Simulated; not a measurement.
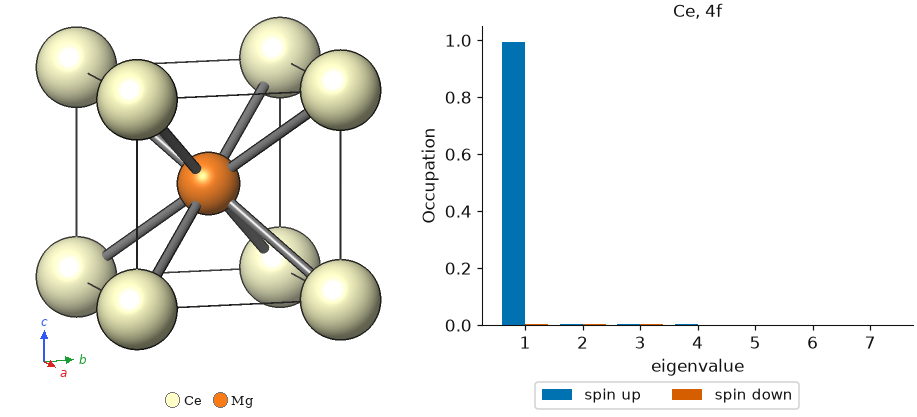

Eigenvalues of the local occupation matrix of the f shell (Löwdin-orthogonalised atomic projectors). The structure is drawn too.

Calculation on CeMg, space group Pm-3m (No. 221), 2 atoms in the cell, CsCl type.

Level of theory: DFT PBE+U by linear response, scalar-relativistic, plane waves, PAW, spin-polarised, 6×6×6 k mesh, 420 eV cutoff, Gaussian smearing of 0.05 eV.

### How many states of the shell are filled, counting eigenvalues over 0.6?

Counting eigenvalues over 0.6 as filled, Ce has 1 filled f state (f¹), 1 up and 0 down; the eigenvalues sum to 1.0.

The run may have settled in a state above the lowest, so this need not be the ground state.

Timing: the run behind this (2 atoms in its input) took 33 s on 4 threads of Arm Neoverse V2, with a peak memory of 0.53 GiB. The host was shared, so the time is rough. The program was a development build.
